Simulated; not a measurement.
# States layer by layer in 1T-TaO₂ under 2H-WSSe

The density of states of 1T-TaO₂ under 2H-WSSe, projected onto the atoms of each layer (PBE-D3(BJ), 30 × 30 k-points in the plane). Symbols along the top name the layers, the dashed line is the Fermi level. The brightest or darkest 1 % of values share one colour.

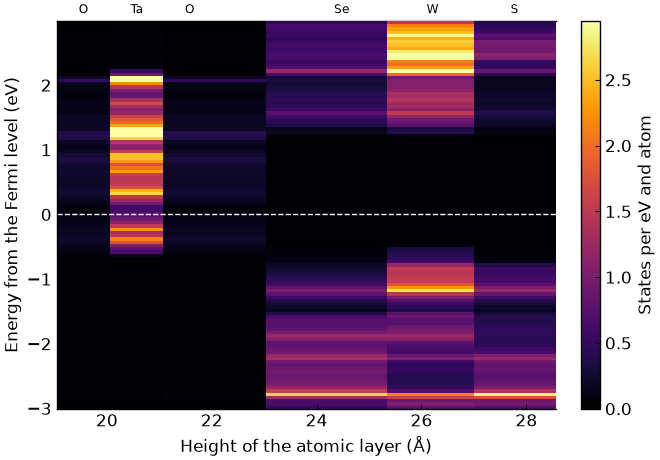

Within 1 eV of the Fermi level the Ta layer at 20.6 Å has the most states, 1.23 per eV and atom, and the Se layer at 24.5 Å the fewest, 0.05. Spin–orbit coupling is left out. Both sheets share one cell in the plane, so at least one of them is strained.

Values given without a source come from calculations.

Run time: 4.1 min on 4 threads of Arm Neoverse V1, shared host (SCF, bands and DOS, PBE-D3(BJ), spin-polarised, TaWSeSO2, 6 atoms, k-mesh 30×30×1, cutoff 420 eV).
